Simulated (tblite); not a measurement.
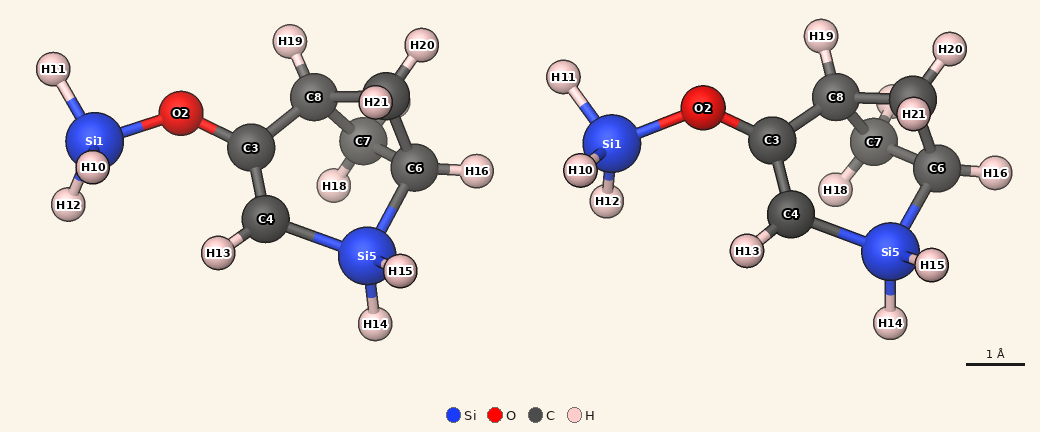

Two geometries of C$_{6}$H$_{12}$OSi$_{2}$, drawn at one scale. One is the start of a relaxation, the other its converged end. A ball-and-stick model, seen at a tilt.

Theory: GFN2-xTB geometry optimisation, gas phase in tblite. 

**Which of the two is the end point?**

The left one is the relaxed one. An H atom moves most after the best rigid fit: 0.63 Å. Largest moves by element: H 0.63 Å, O 0.55 Å, C 0.31 Å, Si 0.20 Å. Among the contacts that change: O–Si 1.720 → 1.626 Å, C–C 1.489 → 1.539 Å, C–H 1.058 → 1.089 Å, H–Si 1.481 → 1.454 Å. Bond angles that change, for instance: O–C–C 122.1° → 113.5°, C–C–H 109.7° → 117.6°, O–Si–H 106.7° → 99.1°. Among other motions, torsion angles change about C–O by about 45°, O–Si by about 45°. Over 93 geometry steps the energy falls by 0.695 eV. The run took 3.2 s on 1 thread of Intel(R) Xeon(R) Processor @ 2.50GHz (shared host).
